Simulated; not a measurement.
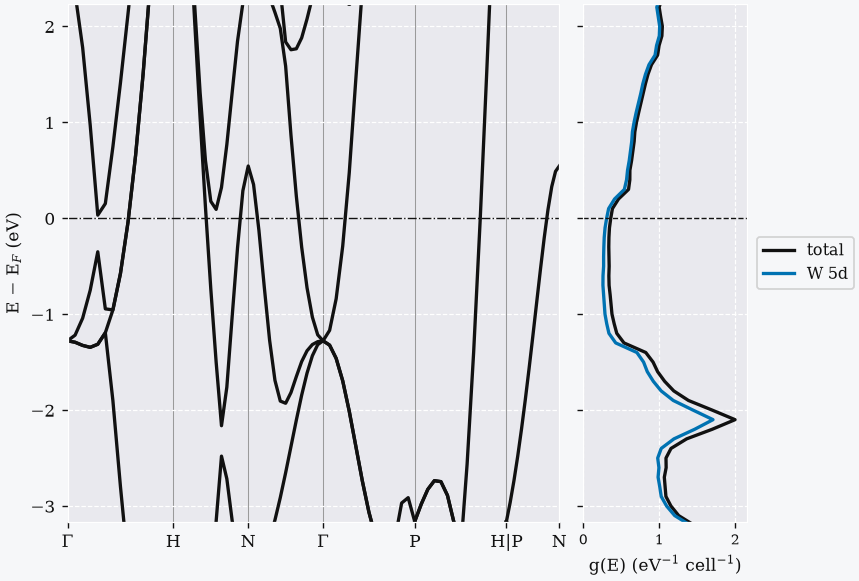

Band structure and density of states. Energies are counted from the Fermi level. The partial curves are projected on Löwdin-orthogonalised atomic shells.

> What lattice type does the k path imply?

A body-centred cubic lattice: the path Γ–H–N–Γ–P–H|P–N runs through the special points of its Brillouin zone.

The material is W, space group Im-3m (No. 229), 1 atom in the cell, bcc type.

Computed with an electronic-structure code: DFT r2SCAN, scalar-relativistic, plane waves, PAW, no spin polarisation, 18×18×18 k mesh, 600 eV cutoff, Gaussian smearing of 0.05 eV.

> Metal, semiconductor or insulator?

A metal: 2 bands cross the Fermi level along this path.

> On which lines of the path do bands cross the Fermi level?

Bands cross the Fermi level on every line of the path.

Spin-orbit coupling is left out, which matters for W.

Time and hardware: a run of the r2SCAN single point behind this needed 17 s (wall time) on 2 threads (processor not recorded). The program was a development build.
